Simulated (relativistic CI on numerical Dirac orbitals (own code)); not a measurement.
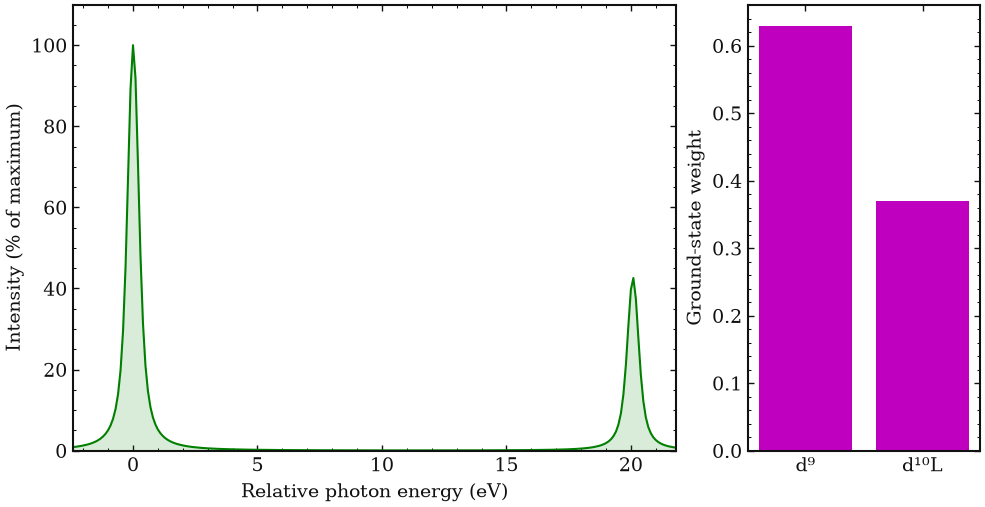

L₂,₃ X-ray absorption of nominal Cu²⁺ (d⁹) with Δ = 0.6, U_dd = 6.8, U_pd = 8, 10Dq = 1.45 (ligand 0.5), V(eg) = 2.2, V(t2g) = −1.06 eV, final-state hopping scaled by 1. Charge-transfer multiplet model of a cubic metal–ligand cluster, up to 1 ligand hole (L), atomic integrals computed for Dirac–Coulomb–Breit ions and scaled by 0.8, 300 K, Voigt broadening (Lorentzian 0.4 eV, Gaussian 0.3 eV). Energies are counted from the highest peak in the lower part of the range.

### Describe the spectrum and the ground state.

The main maxima lie at 0.0 eV (100) and 20.1 eV (43), heights in % of the largest. The features below about 12 eV belong to the L₃ edge, those above mostly to the L₂ edge. The ground state is 63 % d⁹ and 37 % d¹⁰L, with 9.37 d electrons and S = 0.50.
